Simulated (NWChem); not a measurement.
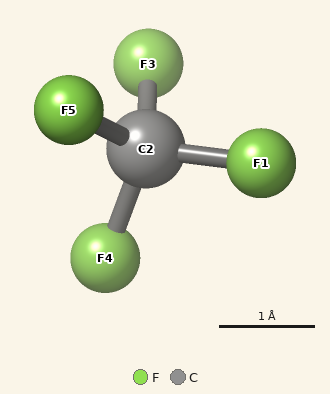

Fig. 1: The structure (ball-and-stick view, seen at a tilt; atoms are numbered from 1 in the order of the input). Bond lengths as drawn: C–F 1.32 Å.

# Single-point calculation of CF$_{4}$

CF$_{4}$, SMILES FC(F)(F)F, computed with TPSS/STO-3G, RKS (NWChem 7.3.0).

## The input
```
start calc
title "CF4 energy"
memory stack 880 mb heap 220 mb global 1100 mb
charge 0
geometry units angstrom noautosym nocenter noautoz
  F    -0.860100    0.040040    0.997820
  C     0.000000    0.000040    0.000020
  F     1.147500   -0.486560    0.428420
  F    -0.474000   -0.771260   -0.957880
  F     0.186600    1.217740   -0.468380
end
basis "ao basis" spherical bse
  * library STO-3G
end
dft
  xc xtpss03 ctpss03
  mult 1
  grid fine
  convergence energy 1e-08
  maxiter 100
  mulliken
  noprint "final vectors analysis"
end
task dft energy
```

Machine: 1 thread of INTEL XEON PLATINUM @ 2.10GHz (Emerald Rapids), 24 GiB of memory available, shared host.

Command:
```bash
nwchem calc.nw > calc.out
```

## The program's output
```
Northwest Computational Chemistry Package (NWChem) 7.3.0
             --------------------------------------------------------

           Job information
           ---------------

    nwchem branch   = 7.3.0
    use scalapack   = T
    input           = calc.nw
    prefix          = calc.
    data base       = ./calc.db
    status          = startup
    nproc           =        1

           Memory information
           ------------------

    heap     =     28835836 doubles =      220.0 Mbytes
    stack    =    115343361 doubles =      880.0 Mbytes
    global   =    144179200 doubles =     1100.0 Mbytes (distinct from heap & stack)
    total    =    288358397 doubles =     2200.0 Mbytes
    verify   = yes
    hardfail = no

           Directory information
           ---------------------

  0 permanent = .
  0 scratch   = .

                                NWChem Input Module
                                -------------------

                                    CF4 energy
                                    ----------

 Scaling coordinates for geometry "geometry" by  1.889725989
 (inverse scale =  0.529177249)

                             Geometry "geometry" -> ""
                             -------------------------

 Output coordinates in angstroms (scale by  1.889725989 to convert to a.u.)

  No.       Tag          Charge          X              Y              Z
 ---- ---------------- ---------- -------------- -------------- --------------
    1 F                    9.0000    -0.86010000     0.04004000     0.99782000
    2 C                    6.0000     0.00000000     0.00004000     0.00002000
    3 F                    9.0000     1.14750000    -0.48656000     0.42842000
    4 F                    9.0000    -0.47400000    -0.77126000    -0.95788000
    5 F                    9.0000     0.18660000     1.21774000    -0.46838000

      Atomic Mass
      -----------

      F                 18.998400
      C                 12.000000

 Effective nuclear repulsion energy (a.u.)     206.2200701498

            Nuclear Dipole moment (a.u.)
            ----------------------------
        X                 Y               Z
 ---------------- ---------------- ----------------
    -0.0000000000    -0.0002267671    -0.0001133836

            XYZ format geometry
            -------------------
     5
 geometry
 F                    -0.86010000     0.04004000     0.99782000
 C                     0.00000000     0.00004000     0.00002000
 F                     1.14750000    -0.48656000     0.42842000
 F                    -0.47400000    -0.77126000    -0.95788000
 F                     0.18660000     1.21774000    -0.46838000

 ==============================================================================
                                internuclear distances
 ------------------------------------------------------------------------------
       center one      |      center two      | atomic units |  angstroms
 ------------------------------------------------------------------------------
    2 C                |   1 F                |     2.49055  |     1.31794
    3 F                |   2 C                |     2.49061  |     1.31798
    4 F                |   2 C                |     2.49068  |     1.31801
    5 F                |   2 C                |     2.49058  |     1.31796
 ------------------------------------------------------------------------------
                         number of included internuclear distances:          4
 ==============================================================================

 ==============================================================================
                                 internuclear angles
 ------------------------------------------------------------------------------
        center 1       |       center 2       |       center 3       |  degrees
 ------------------------------------------------------------------------------
    1 F                |   2 C                |   3 F                |   109.47
    1 F                |   2 C                |   4 F                |   109.47
    1 F                |   2 C                |   5 F                |   109.48
    3 F                |   2 C                |   4 F                |   109.47
    3 F                |   2 C                |   5 F                |   109.47
    4 F                |   2 C                |   5 F                |   109.47
 ------------------------------------------------------------------------------
                            number of included internuclear angles:          6
 ==============================================================================

 Summary of "ao basis" -> "" (spherical)
 ------------------------------------------------------------------------------
       Tag                 Description            Shells   Functions and Types
 ---------------- ------------------------------  ------  ---------------------
 *                           STO-3G                   on all atoms

                                 NWChem DFT Module
                                 -----------------

                                    CF4 energy

                      Basis "ao basis" -> "ao basis" (spherical)
                      -----
  [basis functions not shown]

 Summary of "ao basis" -> "ao basis" (spherical)
 ------------------------------------------------------------------------------
       Tag                 Description            Shells   Functions and Types
 ---------------- ------------------------------  ------  ---------------------
 F                           STO-3G                  3        5   2s1p
 C                           STO-3G                  3        5   2s1p

 Summary of "ao basis" -> "ao basis" (spherical)
 ------------------------------------------------------------------------------
       Tag                 Description            Shells   Functions and Types
 ---------------- ------------------------------  ------  ---------------------
 F                           STO-3G                  3        5   2s1p
 C                           STO-3G                  3        5   2s1p

  Caching 1-el integrals
  itol2e modified to match energy
  convergence criterion.
  tol_rho modified to match energy
  convergence criterion.

            General Information
            -------------------
          SCF calculation type: DFT
          Wavefunction type:  closed shell.
          No. of atoms     :     5
          No. of electrons :    42
           Alpha electrons :    21
            Beta electrons :    21
          Charge           :     0
          Spin multiplicity:     1
          Use of symmetry is: off; symmetry adaption is: off
          Maximum number of iterations: 100
          AO basis - number of functions:    25
                     number of shells:    15
          Convergence on energy requested:  1.00D-08
          Convergence on density requested:  1.00D-05
          Convergence on gradient requested:  5.00D-04

              XC Information
              --------------
                  TPSS metaGGA Exchange Functional  1.000
             TPSS03 metaGGA Correlation Functional  1.000

             Grid Information
             ----------------
          Grid used for XC integration:  fine
          Radial quadrature: Mura-Knowles
          Angular quadrature: Lebedev.
          Tag              B.-S. Rad. Rad. Pts. Rad. Cut. Ang. Pts.
          ---              ---------- --------- --------- ---------
          F                   0.50       70           6.0       590
          C                   0.70       70           5.0       590
          Grid pruning is: on
          Number of quadrature shells:   350
          Spatial weights used:  Erf1

          Convergence Information
          -----------------------
          Convergence aids based upon iterative change in
          total energy or number of iterations.
          Levelshifting, if invoked, occurs when the
          HOMO/LUMO gap drops below (HL_TOL):  1.00D-02
          DIIS, if invoked, will attempt to extrapolate
          using up to (NFOCK): 10 stored Fock matrices.

                    Damping( 0%)  Levelshifting(0.5)       DIIS
                  --------------- ------------------- ---------------
          dE  on:    start            ASAP                start
          dE off:    2 iters        100 iters           100 iters

      Screening Tolerance Information
      -------------------------------
          Density screening/tol_rho:  1.00D-11
          AO Gaussian exp screening on grid/accAOfunc:  18
          CD Gaussian exp screening on grid/accCDfunc:  20
          XC Gaussian exp screening on grid/accXCfunc:  20
          Schwarz screening/accCoul:  1.00D-09

      Superposition of Atomic Density Guess
      -------------------------------------

 Sum of atomic energies:        -429.18400839

      Non-variational initial energy
      ------------------------------

 Total energy =    -429.579942
 1-e energy   =   -1017.154117
 2-e energy   =     381.354105
 HOMO         =      -0.367351
 LUMO         =       0.585919

   Time after variat. SCF:      0.1

     ---------------------------------------------
      Total Density - Mulliken Population Analysis
     ---------------------------------------------

    Atom       Charge   Shell Charges
 -----------   ------   -------------------------------------------------------
    1 F    9     9.40   2.00  1.91  5.49
    2 C    6     4.39   1.99  0.88  1.52
    3 F    9     9.40   2.00  1.91  5.49
    4 F    9     9.40   2.00  1.91  5.49
    5 F    9     9.40   2.00  1.91  5.49
   Time prior to 1st pass:      0.1

 Grid_pts file          = ./calc.gridpts.0
 Record size in doubles =  12289        No. of grid_pts per rec  =   3070
 Max. records in memory =     75        Max. recs in file   = *********

           Memory utilization after 1st SCF pass:
           Heap Space remaining (MW):        0.00                  20
          Stack Space remaining (MW):      115.34           115343060

   convergence    iter        energy       DeltaE   RMS-Dens  Diis-err    time
 ---------------- ----- ----------------- --------- --------- ---------  ------
 d= 0,ls=0.0,diis     1   -430.9248053365 -6.37D+02  1.15D-01  1.99D+00     0.3
 d= 0,ls=0.0,diis     2   -430.8281157891  9.67D-02  6.30D-02  3.02D+00     0.5
 d= 0,ls=0.0,diis     3   -431.2569455122 -4.29D-01  4.16D-04  4.16D-05     0.6
 d= 0,ls=0.0,diis     4   -431.2569532573 -7.75D-06  3.42D-05  4.36D-07     0.8
 d= 0,ls=0.0,diis     5   -431.2569533125 -5.52D-08  8.22D-06  1.56D-08     1.0
 d= 0,ls=0.0,diis     6   -431.2569533147 -2.16D-09  2.61D-06  3.37D-09     1.1

         Total DFT energy =     -431.256953314667
      One electron energy =    -1014.038078365405
           Coulomb energy =      424.318647970087
    Exchange-Corr. energy =      -47.757593069173
 Nuclear repulsion energy =      206.220070149824

 Numeric. integr. density =       41.999999823593

     Total iterative time =      1.0s

     ---------------------------------------------
      Total Density - Mulliken Population Analysis
     ---------------------------------------------

    Atom       Charge   Shell Charges
 -----------   ------   -------------------------------------------------------
    1 F    9     9.10   2.00  1.95  5.15
    2 C    6     5.59   1.99  1.06  2.55
    3 F    9     9.10   2.00  1.95  5.15
    4 F    9     9.10   2.00  1.95  5.15
    5 F    9     9.10   2.00  1.95  5.15

     -------------------------------------------
      Total Density - Lowdin Population Analysis
     -------------------------------------------

    Atom       Charge   Shell Charges
 -----------   ------   -------------------------------------------------------
    1 F    9     9.07   2.00  1.88  5.19
    2 C    6     5.73   1.98  1.06  2.69
    3 F    9     9.07   2.00  1.88  5.19
    4 F    9     9.07   2.00  1.88  5.19
    5 F    9     9.07   2.00  1.88  5.19

 center of mass
 --------------
 x =  -0.00000000 y =  -0.00000601 z =  -0.00000301

 moments of inertia (a.u.)
 ------------------
         314.267899419720          -0.002816903981          -0.001518360094
          -0.002816903981         314.264323243169           0.006096122025
          -0.001518360094           0.006096122025         314.262570380079

     Multipole analysis of the density
     ---------------------------------

     L   x y z        total         alpha         beta         nuclear
     -   - - -        -----         -----         ----         -------
     0   0 0 0     -0.000000    -21.000000    -21.000000     42.000000

     1   1 0 0     -0.000005     -0.000002     -0.000002     -0.000000
     1   0 1 0      0.000123      0.000175      0.000175     -0.000227
     1   0 0 1      0.000078      0.000096      0.000096     -0.000113

     2   2 0 0    -16.144024    -45.290027    -45.290027     74.436030
     2   1 1 0     -0.000023     -0.000679     -0.000679      0.001334
     2   1 0 1     -0.000065     -0.000392     -0.000392      0.000719
     2   0 2 0    -16.144009    -45.290867    -45.290867     74.437724
     2   0 1 1     -0.000020      0.001434      0.001434     -0.002888
     2   0 0 2    -16.144070    -45.291312    -45.291312     74.438555

 Task  times  cpu:        1.1s     wall:        1.1s
 Total times  cpu:        1.1s     wall:        1.1s
```

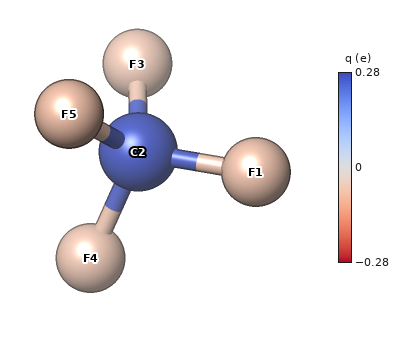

Fig. 2: Löwdin charges, as the colour of each atom (ball-and-stick view, seen at a tilt; atoms are numbered from 1 in the order of the input). By element: F −0.07 and C +0.27 e.

## Key numbers

| quantity | value |
| --- | --- |
| outcome | converged |
| total energy | −431.256953 hartree |
| basis functions | 25 |
| dipole moment | 0.00 D |
| wall time | 1.6 s |
| peak memory | 0.11 GiB |
